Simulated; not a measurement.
## SiH4: geometry relaxation

SiH4, multiplicity 2, SMILES [SiH4], set up with wB97X-V/cc-pV(D+d)Z, ROKS.

The geometry comes from this level: PBE0-D4/def2-TZVP.

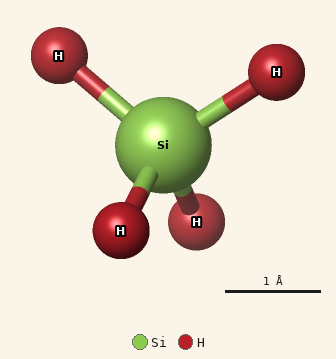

Figure 1. The starting structure (ball-and-stick view, seen at a tilt). Bond lengths as drawn: H–Si 1.48 Å.

Input
```yaml
crystal:
  periodic: [false, false, false]
  atoms:
    - {symbol: Si, position_ang: [-0.000000, 0.000000, -0.000100]}
    - {symbol: H, position_ang: [0.967600, -0.688400, 0.890900]}
    - {symbol: H, position_ang: [-1.331000, 0.044900, 0.656000]}
    - {symbol: H, position_ang: [-0.105100, -0.740300, -1.282600]}
    - {symbol: H, position_ang: [0.468500, 1.383800, -0.264200]}
basis:
  gaussian:
    orbitals: cc-pV_D+d_Z.json
total_charge: 0
magnetization:
  spin_polarized: false
  initial_magnetization: 1
hamiltonian:
  xc: {name: wB97X-V}
accuracy: high
scf:
  omitted_lower_state_checks: [stability, atomic_configurations]
relax:
  max_steps: 40
  f_tol: 0.001
```

Run on 1 thread of Arm Neoverse V2, 24 GiB of memory available, shared host.

Command:
```bash
dft run job.yaml --threads 1 --pin off --max-ram 2610MiB --events-out events.jsonl --progress --plain --runs-dir runs
```

Log
```
Error: a molecule whose nuclei and cores have a total charge of 18 cannot have a net charge of 0 together with 1 unpaired electrons
```

What the run reported

- outcome: refused by the program

Diagnosis

Some settings of this run were drawn to be unusual or wrong (multiplicity set to 2 (from 1)). The program refused the input: “a molecule whose nuclei and cores have a total charge of 18 cannot have a net charge of 0 together with 1 unpaired electrons”

The run behind this (5 atoms in its input) lasted 0.02 s of wall time on one thread of Arm Neoverse V2. The machine was shared with other jobs. The program was a development build.
